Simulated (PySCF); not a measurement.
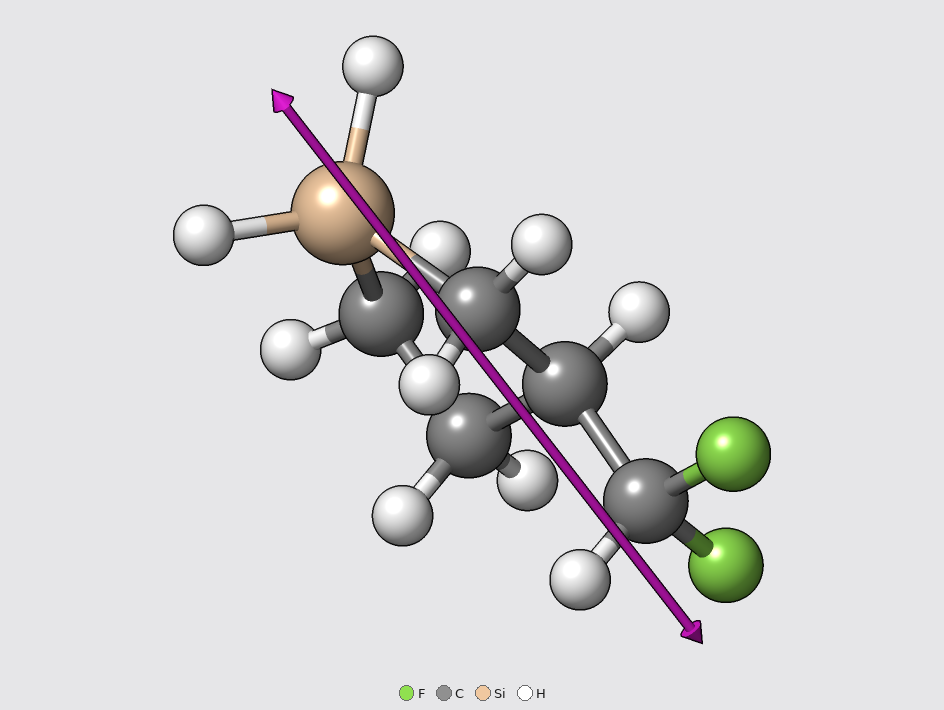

The double arrow shows the direction of the transition dipole to excited singlet state 2 (its length means nothing). The computed structure is the end point of a GFN2-xTB optimisation. No frequency run is at hand to confirm it as a minimum. Method: TDDFT CAM-B3LYP/def2-SVPD, vertical, gas phase, core orbitals frozen in the response (PySCF 2.14.0).

Where does the transition lie, and how strong is it?

Answer. 8.10 eV (153 nm), oscillator strength 0.087, mainly HOMO → LUMO+1 (weight 0.85); transition dipole 1.68 D.

The geometry is semi-empirical. Around Si such bond lengths and angles can be off by a tenth of an ångström or more and by several degrees, and values that hang on the shape move with them.

Run time: the TDDFT CAM-B3LYP/def2-SVPD run behind this (18 atoms in its input) needed 2.2 min on one thread of Arm Neoverse N1, with a peak memory of 1.2 GiB. The host was shared, so the time is rough.
